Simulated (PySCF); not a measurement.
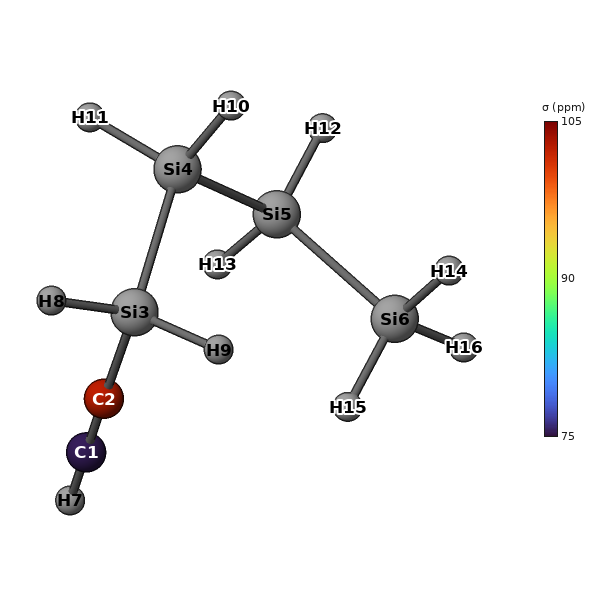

Atoms are coloured by their isotropic NMR shieldings (C only, the others grey). Computed geometry: PBE0-D3(BJ)/def2-SVP optimisation. No frequency run is at hand to confirm it as a minimum. Properties computed with GIAO PBE0/pcSseg-1 NMR shielding, non-relativistic, gas phase (PySCF 2.14.0).

List the isotropic NMR shieldings of the C atoms.

```csv
atom,σ (ppm)
C1,75.5
C2,102.4
```

Timing: the PBE0/pcSseg-1 NMR shielding run behind this (16 atoms in its input) took 23 s (wall time) on one thread (processor not recorded).
